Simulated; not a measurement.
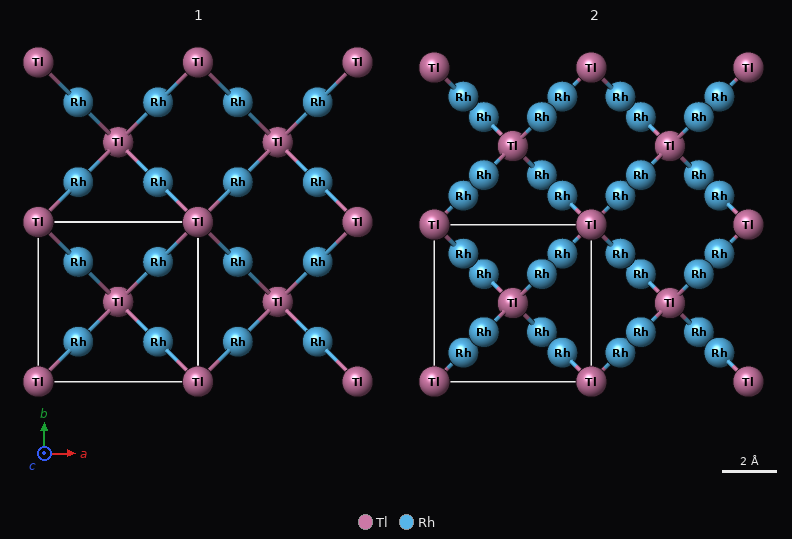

Two geometries of crystalline TlRh4 (a generated structure, set up in I-43m) (coarse preliminary run), drawn at one scale. One is the start of a relaxation, the other its converged end. A ball-and-stick model of the conventional cell (2 times the calculation's cell), repeated 2 × 2 × 1 with one cell outlined, seen along the c axis. Lengths and directions refer to the drawn axes.

Level of theory: DFT PBE, scalar-relativistic, plane waves, PAW. (plane-wave cutoff 420 eV; k-point mesh 4 × 4 × 4; occupations gaussian; smearing width 0.1 eV; no spin polarisation; cell and atoms relaxed; force threshold 0.04 eV/Å; at most 70 steps)

Which geometry has the lower energy?

Structure 1 is the relaxed one. The largest moves relative to the cell, 0.67 Å, are those of Rh atoms. Tl stays in place. Cell: a = b = c 5.826 → 5.921 Å (+1.6 %). Volume +5.0 %. Near-neighbour distances that change, for instance: Rh–Tl 1.864 → 2.564 Å, Rh–Tl 3.181 → 2.564 Å. New near contacts form: Rh–Tl (3.18 → 2.56 Å). The space group (tolerance 0.01 Å) goes from I-43m (No. 217) to Im-3m (No. 229). The energy falls by 6281 meV per atom in 5 accepted moves (6 points after the start). Largest force component: 20 eV/Å at the start, 0.00039 eV/Å at the end. The pressure goes from 127.20 to −0.19 GPa. At 1 point the geometry stayed and the basis and grid were re-selected for the new cell (energy shift of 0.5 meV per atom at most each time).

Timing: the PBE cell relaxation behind this (5 atoms in its input) took 25 s of wall time on one thread of Intel Xeon Platinum 8488C (Sapphire Rapids), with a peak memory of 0.41 GiB. Command: `dft run input.yaml --threads 1 --pin off --max-ram 2560MiB --backend cpu --events-out ev --progress --plain --runs-dir out`. The host was shared, and the program was a development build.
